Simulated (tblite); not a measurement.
Geometry relaxation of C₆H₉NSi (part 1 of 2)

The run: geometry relaxation of C₆H₉NSi. Method and program: GFN2-xTB geometry optimisation, gas phase (tblite 0.8.0).

It belongs to a series of runs on one base structure; here: constitutional isomer.

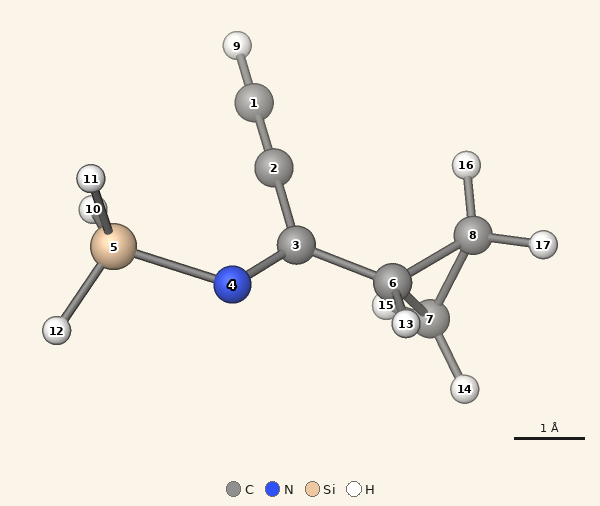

The starting structure (ball-and-stick view, seen at a tilt; atoms are numbered from 1 in the order of the input).

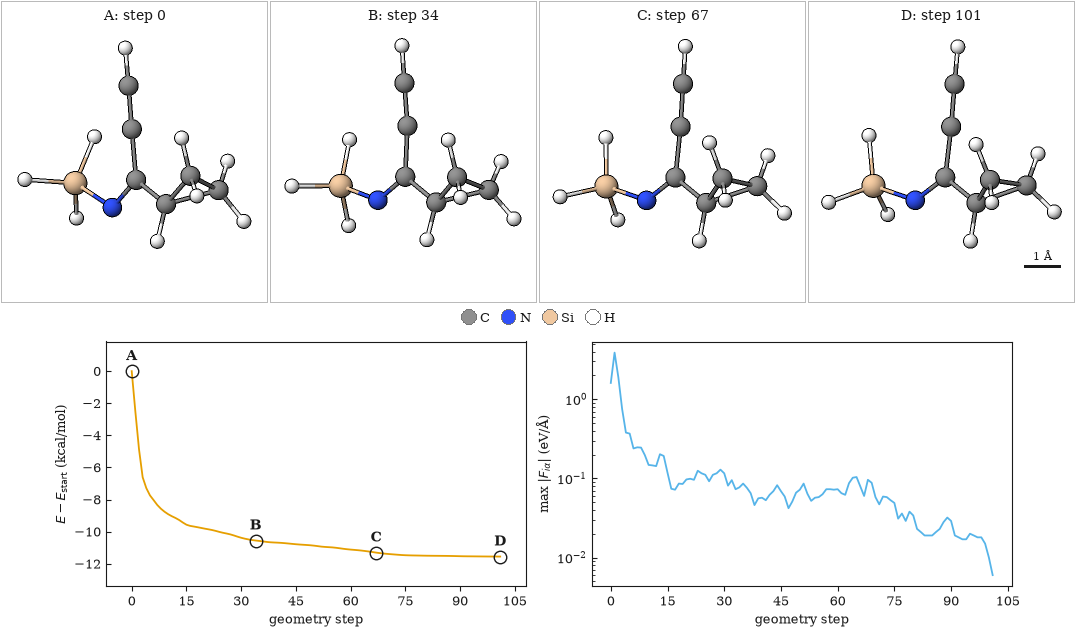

Frames of the relaxation (ball-and-stick view, seen at a tilt) above the curves, on which the letters mark them (steps are counted from 0).

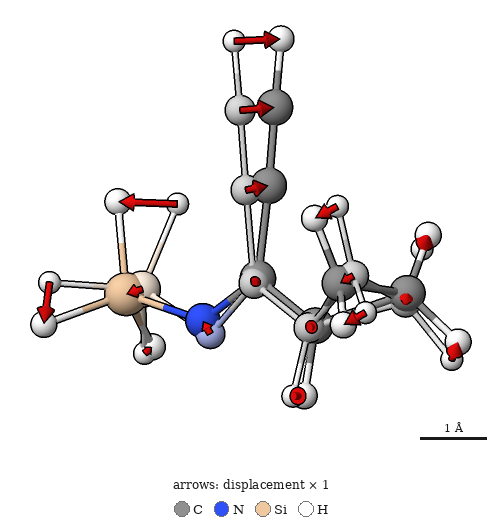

Start (faint) and end (solid) with the displacements as red arrows, at true length (ball-and-stick view, seen at a tilt). The two geometries are laid on each other by the best rigid fit. H10 moves most after the best rigid fit: 0.92 Å. By element the largest moves are H 0.92 Å, C 0.55 Å, Si 0.27 Å, N 0.23 Å. Among the contacts that change: N4–Si5 1.786 → 1.711 Å, C8–H17 1.134 → 1.079 Å, C7–H14 1.124 → 1.079 Å, C3–N4 1.300 → 1.264 Å. Among the angles that change: C3–N4–Si5 121.0° → 135.5°, N4–Si5–H11 112.3° → 103.3°, N4–Si5–H10 109.7° → 118.0°. Over 101 geometry steps the energy falls by 11.5 kcal/mol. The largest force component goes from 1.6 to 0.006 eV/Å. (Atoms are counted from 1 in the order of the input.)

The input that produced these results follows, with the program's output.

## The input
```
{"job": {"kind": "relax", "xc": "GFN2-xTB", "basis": "xTB"}, "charge": 0, "multiplicity": 1}
C      0.937000     2.090900     1.087300
C      0.570800     1.052800     0.553500
C      0.149400    -0.171200    -0.050400
N      1.016700    -0.987100    -0.573000
Si     2.766500    -0.638500    -0.501300
C     -1.276900    -0.565200    -0.159300
C     -1.934200    -0.700100     1.214600
C     -2.362300     0.374300     0.268400
H      1.253500     2.996900     1.535100
H      3.066700     0.146700     0.704500
H      3.257200     0.023700    -1.727300
H      3.433600    -1.955700    -0.451600
H     -1.502200    -1.314400    -0.918400
H     -2.546600    -1.635400     1.332700
H     -1.326600    -0.380500     2.104900
H     -2.158400     1.433100     0.491400
H     -3.351200     0.241900    -0.271600
```

The first line tells a small driver script what to run in tblite; the rest is the geometry in Å.

Run as:
```bash
OMP_NUM_THREADS=1 python <driver script> task.json out
```

## Output
```
step      E/eV     max force
  0    -598.16706    2.039
  1    -598.27639    4.737
  2    -598.37810    2.274
  3    -598.45363    1.022
  4    -598.48298    0.380
  5    -598.50263    0.469
  6    -598.51541    0.290
  7    -598.52846    0.284
  8    -598.53868    0.276
  9    -598.54682    0.202
 10    -598.55351    0.176
 11    -598.55896    0.187
 12    -598.56367    0.173
 13    -598.56915    0.207
 14    -598.57590    0.205
 15    -598.58186    0.148
 16    -598.58501    0.098
 17    -598.58674    0.084
 18    -598.58853    0.110
 19    -598.59051    0.109
 20    -598.59247    0.104
 21    -598.59426    0.100
 22    -598.59615    0.116
 23    -598.59853    0.133
 24    -598.60124    0.125
 25    -598.60364    0.134
 26    -598.60565    0.118
 27    -598.60793    0.127
 28    -598.61087    0.143
 29    -598.61414    0.143
 30    -598.61713    0.138
 31    -598.61958    0.119
 32    -598.62163    0.106
 33    -598.62332    0.091
 34    -598.62461    0.082
 35    -598.62576    0.087
 36    -598.62706    0.096
 37    -598.62836    0.083
 38    -598.62933    0.056
 39    -598.62990    0.059
 40    -598.63035    0.060
 41    -598.63094    0.066
 42    -598.63174    0.080
 43    -598.63269    0.081
 44    -598.63368    0.101
 45    -598.63460    0.081
 46    -598.63539    0.071
 47    -598.63604    0.060
 48    -598.63668    0.071
 49    -598.63743    0.092
 50    -598.63845    0.093
 51    -598.63973    0.096
 52    -598.64107    0.072
 53    -598.64188    0.063
 54    -598.64251    0.064
 55    -598.64315    0.065
 56    -598.64419    0.066
 57    -598.64550    0.091
 58    -598.64690    0.079
 59    -598.64808    0.076
 60    -598.64905    0.075
 61    -598.64987    0.076
 62    -598.65072    0.075
 63    -598.65174    0.088
 64    -598.65297    0.102
 65    -598.65425    0.104
 66    -598.65567    0.085
 67    -598.65726    0.085
 68    -598.65856    0.101
 69    -598.65970    0.094
 70    -598.66065    0.075
 71    -598.66147    0.056
 72    -598.66226    0.062
 73    -598.66304    0.068
 74    -598.66376    0.067
 75    -598.66429    0.052
 76    -598.66463    0.036
 77    -598.66487    0.040
 78    -598.66505    0.030
 79    -598.66524    0.039
 80    -598.66545    0.035
 81    -598.66563    0.027
 82    -598.66574    0.024
 83    -598.66584    0.022
 84    -598.66592    0.023
 85    -598.66600    0.021
 86    -598.66610    0.027
 87    -598.66623    0.027
 88    -598.66642    0.037
 89    -598.66667    0.044
 90    -598.66693    0.039
 91    -598.66713    0.022
 92    -598.66724    0.025
 93    -598.66732    0.024
 94    -598.66741    0.021
 95    -598.66751    0.023
 96    -598.66761    0.021
 97    -598.66770    0.022
 98    -598.66778    0.021
 99    -598.66784    0.016
100    -598.66787    0.011
101    -598.66790    0.007
```

## Trajectory as extended XYZ (Å, eV, eV/Å), 28 of the 102 frames kept, from step=0 to step=101
```
17
Properties=species:S:1:pos:R:3:forces:R:3 step=0 energy=-598.16706
C     0.9370    2.0909    1.0873   -0.6740  -1.5730  -0.8250
C     0.5708    1.0528    0.5535   -0.1670   1.6080   1.0400
C     0.1494   -0.1712   -0.0504    1.0810  -1.0500  -1.3740
N     1.0167   -0.9871   -0.5730    0.5250   1.4250   0.6460
Si    2.7665   -0.6385   -0.5013   -0.6680  -0.6930  -0.1960
C    -1.2769   -0.5652   -0.1593    0.5100   0.5210   0.7750
C    -1.9342   -0.7001    1.2146   -0.1130  -0.5860   0.3650
C    -2.3623    0.3743    0.2684   -1.4390   0.1500  -0.5590
H     1.2535    2.9969    1.5351   -0.0380  -0.3120  -0.1750
H     3.0667    0.1467    0.7045    0.1680  -0.0680  -0.1480
H     3.2572    0.0237   -1.7273   -0.2780   0.0190   0.2420
H     3.4336   -1.9557   -0.4516   -0.2660   0.1990   0.0740
H    -1.5022   -1.3144   -0.9184    0.2490   0.2010   0.3040
H    -2.5466   -1.6354    1.3327    0.5700   1.2860   0.1600
H    -1.3266   -0.3805    2.1049   -0.7650  -0.5570  -1.0050
H    -2.1584    1.4331    0.4914    0.0700  -0.7550  -0.0780
H    -3.3512    0.2419   -0.2716    1.2330   0.1860   0.7550
17
Properties=species:S:1:pos:R:3:forces:R:3 step=4 energy=-598.48298
C     0.9238    2.0751    1.0778   -0.0700   0.0700   0.0170
C     0.5319    1.0589    0.5663   -0.3790  -0.0180   0.0150
C     0.1716   -0.1682   -0.0831    0.0280  -0.0050  -0.1280
N     1.0546   -0.9495   -0.5657    0.0040   0.3030  -0.0550
Si    2.7587   -0.6591   -0.5061    0.1860   0.0240   0.0450
C    -1.2593   -0.5525   -0.1371    0.3220   0.1090  -0.0300
C    -1.9386   -0.6992    1.2047    0.0180  -0.1640   0.1040
C    -2.3783    0.3673    0.2691   -0.1470   0.0740  -0.2450
H     1.2496    2.9760    1.5244   -0.0640  -0.2180  -0.0970
H     3.0771    0.1388    0.6906    0.1860  -0.0760  -0.1270
H     3.2383    0.0239   -1.7128   -0.1880   0.0490   0.0560
H     3.4187   -1.9533   -0.4468   -0.1140  -0.1850   0.0650
H    -1.4856   -1.2972   -0.8926    0.1510  -0.0080   0.1020
H    -2.5329   -1.5908    1.3444   -0.1020   0.1520   0.0860
H    -1.3591   -0.4033    2.0686   -0.0860  -0.0460   0.0100
H    -2.1554    1.4000    0.4907    0.1060  -0.0330   0.1060
H    -3.3221    0.2451   -0.2528    0.1470  -0.0270   0.0760
17
Properties=species:S:1:pos:R:3:forces:R:3 step=7 energy=-598.52846
C     0.9075    2.0685    1.0720   -0.0620   0.0070   0.0010
C     0.4804    1.0631    0.5726    0.0270   0.0950   0.0150
C     0.1762   -0.1550   -0.0963   -0.0980  -0.0250   0.0550
N     1.0720   -0.9131   -0.5783    0.1010   0.0590  -0.1090
Si    2.7791   -0.6626   -0.5026   -0.0680  -0.0760  -0.0330
C    -1.2397   -0.5452   -0.1363   -0.2060  -0.1460  -0.0050
C    -1.9353   -0.7013    1.1985    0.0160   0.0160   0.0450
C    -2.3700    0.3664    0.2577    0.0740   0.0040   0.0420
H     1.2437    2.9549    1.5155    0.0100   0.1390   0.0880
H     3.1063    0.1299    0.6759    0.2470   0.0670   0.1230
H     3.2117    0.0318   -1.7061   -0.0180   0.0890  -0.1260
H     3.4001   -1.9773   -0.4374   -0.1000  -0.1290   0.0340
H    -1.4616   -1.2956   -0.8750    0.0490  -0.2120  -0.1630
H    -2.5484   -1.5723    1.3570   -0.0980  -0.0350  -0.0550
H    -1.3735   -0.4107    2.0691    0.0530   0.0700   0.1380
H    -2.1425    1.3902    0.5036    0.0640   0.0810   0.0360
H    -3.3129    0.2402   -0.2504    0.0100  -0.0050  -0.0840
17
Properties=species:S:1:pos:R:3:forces:R:3 step=11 energy=-598.55896
C     0.8874    2.0768    1.0745   -0.0030   0.0790   0.0560
C     0.4502    1.0744    0.5765    0.0740  -0.0380   0.0090
C     0.1658   -0.1514   -0.0979    0.0320   0.0300   0.0160
N     1.0829   -0.8716   -0.5998   -0.0680   0.0090   0.0820
Si    2.7921   -0.6661   -0.5038    0.0030   0.1160   0.0010
C    -1.2462   -0.5700   -0.1387    0.0920   0.0040   0.0580
C    -1.9355   -0.7022    1.2061   -0.0360  -0.0230  -0.0250
C    -2.3584    0.3658    0.2577   -0.0110  -0.0690  -0.0270
H     1.2370    2.9608    1.5231   -0.0670   0.0050   0.0050
H     3.1753    0.1280    0.6782    0.1150  -0.0990  -0.1090
H     3.1893    0.0487   -1.7195    0.0300  -0.0650   0.0290
H     3.3628   -2.0144   -0.4252   -0.1460   0.0910  -0.0180
H    -1.4388   -1.3306   -0.8869   -0.0560   0.0180   0.0960
H    -2.5736   -1.5599    1.3560    0.0010   0.0180   0.0130
H    -1.3777   -0.4069    2.0860   -0.0320  -0.0480  -0.0940
H    -2.1209    1.3905    0.5133    0.0420  -0.0950  -0.1140
H    -3.2988    0.2400   -0.2600    0.0280   0.0680   0.0230
17
Properties=species:S:1:pos:R:3:forces:R:3 step=15 energy=-598.58186
C     0.8642    2.0963    1.0885   -0.0120  -0.0360   0.0060
C     0.4514    1.0840    0.5887   -0.0670   0.0170   0.0550
C     0.1626   -0.1398   -0.0881    0.0240  -0.0210   0.0730
N     1.0864   -0.8397   -0.5976    0.0880  -0.0770   0.0150
Si    2.7938   -0.6451   -0.5090   -0.0330  -0.0710  -0.0320
C    -1.2377   -0.5944   -0.1270   -0.0510   0.1140  -0.0250
C    -1.9448   -0.7102    1.2066    0.0210  -0.0260  -0.0090
C    -2.3477    0.3503    0.2506    0.0070   0.0730  -0.0960
H     1.2124    2.9791    1.5374   -0.0460   0.0410   0.0200
H     3.2762    0.1032    0.6558    0.0390   0.0450   0.0020
H     3.1836    0.0469   -1.7309    0.0730   0.0010  -0.0800
H     3.2835   -2.0189   -0.4217   -0.0300  -0.0090  -0.0490
H    -1.4337   -1.3587   -0.8699    0.0470   0.0280   0.0730
H    -2.5982   -1.5511    1.3574   -0.0390  -0.1180   0.0240
H    -1.3876   -0.4157    2.0802    0.0220  -0.0020   0.1040
H    -2.0860    1.3681    0.4870    0.0720   0.1020  -0.0090
H    -3.2852    0.2577   -0.2685   -0.1140  -0.0600  -0.0720
17
Properties=species:S:1:pos:R:3:forces:R:3 step=19 energy=-598.59051
C     0.8556    2.1009    1.0977   -0.0060   0.0130   0.0330
C     0.4422    1.0863    0.6029    0.0140  -0.0280   0.0310
C     0.1663   -0.1409   -0.0749   -0.0120   0.0120   0.0030
N     1.0912   -0.8383   -0.5881   -0.0380   0.0440   0.0630
Si    2.7974   -0.6433   -0.5168    0.0540   0.0190  -0.0120
C    -1.2375   -0.5889   -0.1243    0.0380  -0.0490   0.0420
C    -1.9505   -0.7106    1.2066   -0.0390   0.0580   0.0140
C    -2.3484    0.3550    0.2408   -0.0120  -0.0230   0.0540
H     1.1924    2.9908    1.5447   -0.0620  -0.0080  -0.0020
H     3.3155    0.1008    0.6427   -0.0210   0.0040  -0.0760
H     3.1946    0.0427   -1.7461    0.0160  -0.0460   0.0040
H     3.2529   -2.0257   -0.4309    0.0340  -0.0600  -0.0450
H    -1.4237   -1.3644   -0.8544    0.0220  -0.0030  -0.0300
H    -2.6041   -1.5591    1.3586    0.0660   0.0730  -0.0470
H    -1.3939   -0.4219    2.0881   -0.0680   0.0020  -0.0290
H    -2.0664    1.3728    0.4732   -0.0730  -0.0260  -0.0260
H    -3.2908    0.2557   -0.2802    0.0850   0.0190   0.0230
17
Properties=species:S:1:pos:R:3:forces:R:3 step=22 energy=-598.59615
C     0.8468    2.1039    1.1100   -0.0310   0.0170   0.0290
C     0.4358    1.0853    0.6220    0.0300  -0.0050   0.0140
C     0.1671   -0.1401   -0.0608    0.0200   0.0240   0.0360
N     1.0958   -0.8333   -0.5712    0.0460   0.0410  -0.0170
Si    2.8061   -0.6453   -0.5269   -0.0400  -0.0620   0.0060
C    -1.2349   -0.5902   -0.1157    0.0330  -0.0090   0.0080
C    -1.9600   -0.7012    1.2085    0.0630  -0.0610   0.0110
C    -2.3500    0.3576    0.2408    0.0780  -0.0270  -0.0780
H     1.1655    3.0019    1.5520   -0.0320   0.0120   0.0210
H     3.3433    0.1026    0.6208   -0.0150  -0.0090  -0.0620
H     3.2083    0.0316   -1.7608   -0.0230  -0.0560   0.0130
H     3.2353   -2.0408   -0.4479    0.0420   0.0230  -0.0350
H    -1.4100   -1.3689   -0.8463   -0.0090   0.0130  -0.0010
H    -2.5990   -1.5566    1.3517   -0.0960  -0.0220  -0.0230
H    -1.4100   -0.4252    2.0935    0.0090   0.0930   0.0680
H    -2.0625    1.3759    0.4584   -0.0810   0.0070   0.0190
H    -3.2845    0.2549   -0.2886    0.0060   0.0210  -0.0100
17
Properties=species:S:1:pos:R:3:forces:R:3 step=26 energy=-598.60565
C     0.8202    2.1154    1.1408   -0.0350   0.0480   0.0350
C     0.4298    1.0853    0.6618    0.0390   0.0230   0.0150
C     0.1777   -0.1353   -0.0293    0.0550  -0.0240  -0.0170
N     1.1102   -0.8129   -0.5498   -0.0270  -0.0690  -0.0920
Si    2.8179   -0.6629   -0.5447    0.0270   0.0070  -0.0210
C    -1.2186   -0.5962   -0.0987    0.0090   0.0350   0.0040
C    -1.9641   -0.6977    1.2144   -0.0390   0.0120  -0.0250
C    -2.3369    0.3549    0.2268   -0.0630   0.0070   0.0470
H     1.1086    3.0267    1.5727    0.0040   0.0520   0.0580
H     3.3932    0.1025    0.5665    0.0210  -0.0160   0.0410
H     3.2223   -0.0041   -1.7851   -0.0500  -0.0370  -0.0570
H     3.2164   -2.0665   -0.4862    0.0620  -0.0030   0.0130
H    -1.3849   -1.3751   -0.8319    0.0170   0.0090   0.0310
H    -2.6142   -1.5513    1.3348   -0.0190   0.0430   0.0480
H    -1.4413   -0.4079    2.1160   -0.0390   0.0050  -0.0720
H    -2.0749    1.3812    0.4396    0.0340  -0.0250   0.0460
H    -3.2685    0.2559   -0.3081    0.0040  -0.0680  -0.0550
17
Properties=species:S:1:pos:R:3:forces:R:3 step=30 energy=-598.61713
C     0.7809    2.1409    1.1850   -0.0250  -0.0630  -0.0190
C     0.4465    1.0891    0.7056    0.1160  -0.0210  -0.0430
C     0.2047   -0.1341   -0.0003   -0.0680   0.0660  -0.0240
N     1.1202   -0.8118   -0.5536   -0.0090   0.0970   0.0980
Si    2.8327   -0.6848   -0.5691   -0.0050   0.0380  -0.0130
C    -1.1983   -0.5888   -0.0784   -0.0150  -0.0030   0.0340
C    -1.9775   -0.6918    1.2141   -0.0640   0.0640   0.0190
C    -2.3369    0.3537    0.2179    0.0220   0.0130  -0.0600
H     1.0485    3.0651    1.6131   -0.0570  -0.0940   0.0020
H     3.4378    0.0965    0.5205   -0.0200  -0.0710  -0.0090
H     3.2199   -0.0579   -1.8298   -0.0460   0.0050  -0.0740
H     3.2303   -2.0898   -0.5235    0.0320   0.0060   0.0590
H    -1.3547   -1.3731   -0.8083    0.0370   0.0170   0.0040
H    -2.6392   -1.5367    1.3317    0.0500  -0.0120   0.0310
H    -1.4837   -0.3807    2.1224    0.0010  -0.0240   0.0070
H    -2.0875    1.3812    0.4387   -0.0010  -0.0110   0.0080
H    -3.2505    0.2352   -0.3463    0.0520  -0.0060  -0.0210
17
Properties=species:S:1:pos:R:3:forces:R:3 step=34 energy=-598.62461
C     0.7459    2.1520    1.2169    0.0190  -0.0050   0.0060
C     0.4678    1.0887    0.7313   -0.0770   0.0260  -0.0140
C     0.2149   -0.1225    0.0204    0.0400  -0.0510   0.0180
N     1.1316   -0.7911   -0.5401    0.0110  -0.0580  -0.0230
Si    2.8431   -0.6947   -0.5932   -0.0060  -0.0040  -0.0350
C    -1.1851   -0.5860   -0.0573    0.0110   0.0000  -0.0090
C    -1.9960   -0.6788    1.2174    0.0540  -0.0210   0.0070
C    -2.3314    0.3546    0.2018   -0.0080   0.0030   0.0370
H     0.9897    3.0786    1.6465   -0.0070   0.0010   0.0520
H     3.4833    0.0764    0.4811   -0.0020  -0.0260  -0.0060
H     3.2071   -0.0958   -1.8771   -0.0570   0.0030  -0.0140
H     3.2321   -2.1054   -0.5385   -0.0070   0.0490   0.0510
H    -1.3222   -1.3733   -0.7871    0.0080  -0.0120  -0.0010
H    -2.6515   -1.5282    1.3343    0.0290  -0.0130  -0.0110
H    -1.5169   -0.3654    2.1321   -0.0020   0.0310   0.0290
H    -2.0911    1.3806    0.4338   -0.0120   0.0390  -0.0470
H    -3.2283    0.2223   -0.3827    0.0060   0.0390  -0.0390
17
Properties=species:S:1:pos:R:3:forces:R:3 step=37 energy=-598.62836
C     0.7302    2.1553    1.2342    0.0260   0.0410   0.0360
C     0.4678    1.0924    0.7402   -0.0430  -0.0230   0.0010
C     0.2248   -0.1227    0.0331   -0.0050   0.0030  -0.0330
N     1.1389   -0.7875   -0.5354   -0.0600  -0.0580  -0.0020
Si    2.8471   -0.6995   -0.6117    0.0220   0.0420   0.0290
C    -1.1762   -0.5844   -0.0473    0.0310  -0.0140   0.0150
C    -1.9972   -0.6745    1.2211   -0.0170   0.0340  -0.0130
C    -2.3277    0.3560    0.1961    0.0000  -0.0200   0.0140
H     0.9565    3.0821    1.6738   -0.0050  -0.0080   0.0350
H     3.5064    0.0593    0.4594    0.0030   0.0240  -0.0250
H     3.1870   -0.1142   -1.9069   -0.0370   0.0110  -0.0150
H     3.2332   -2.1053   -0.5343    0.0110  -0.0470   0.0180
H    -1.3029   -1.3754   -0.7759   -0.0240  -0.0060   0.0150
H    -2.6524   -1.5272    1.3351    0.0650   0.0420  -0.0160
H    -1.5335   -0.3516    2.1434   -0.0210   0.0010  -0.0640
H    -2.0949    1.3870    0.4237   -0.0060  -0.0430  -0.0430
H    -3.2140    0.2223   -0.4090    0.0600   0.0200   0.0490
```

The GFN2-xTB geometry optimisation behind this (17 atoms in its input) needed 0.68 s of wall time on one thread of Arm Neoverse V1, with a peak memory of 0.18 GiB. The host was shared with other jobs, which can slow a run.
